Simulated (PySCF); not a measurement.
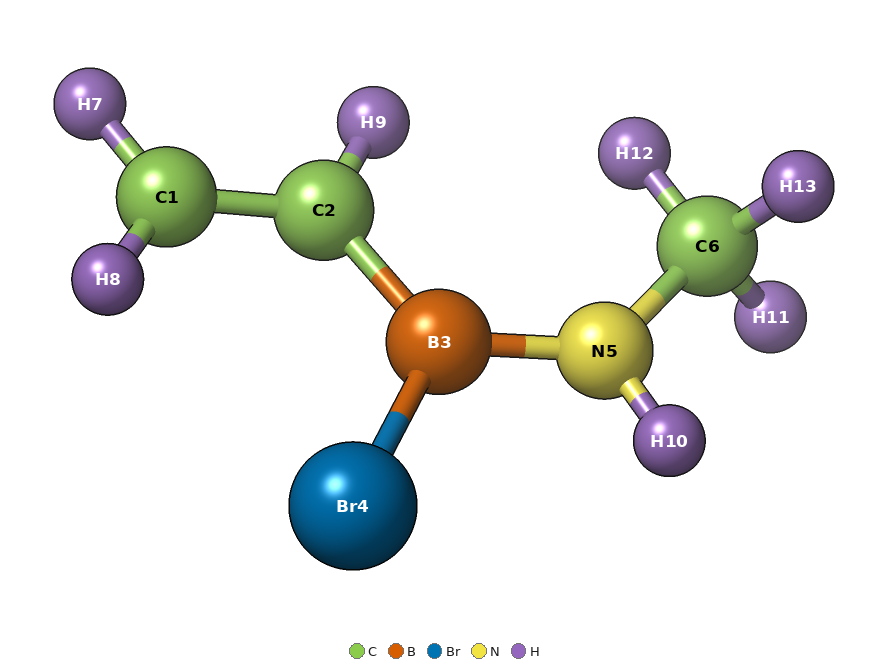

The computed structure is the end point of a GFN2-xTB optimisation. No frequency run is at hand to confirm it as a minimum. Level of theory: B3LYP/pcJ-1 (pcSseg-1 on Br) indirect spin-spin coupling, non-relativistic, gas phase (PySCF 2.14.0). Isotopes: 11B, 13C, 1H, 15N.

Give the spin–spin coupling constants of these pairs, with the number of bonds between them: C2/B3, N5/C6, B3/H10, B3/C6, N5/H13, C1/N5, B3/H7, B3/H11.

```csv
pair,bonds apart,J (Hz)
"C2, B3",1,86.0
"N5, C6",1,−10.5
"B3, H10",2,−2.9
"B3, C6",2,2.6
"N5, H13",2,0.9
"C1, N5",3,−2.4
"B3, H7",3,12.8
"B3, H11",3,4.0
```

The geometry is semi-empirical. Around B, Br such bond lengths and angles can be off by a tenth of an ångström or more and by several degrees, and values that hang on the shape move with them.

Time and hardware: the PySCF run behind this (13 atoms in its input) took 1.7 min (wall time) on one thread of Arm Neoverse N1, with a peak memory of 0.99 GiB. The host was shared, so the time is rough.
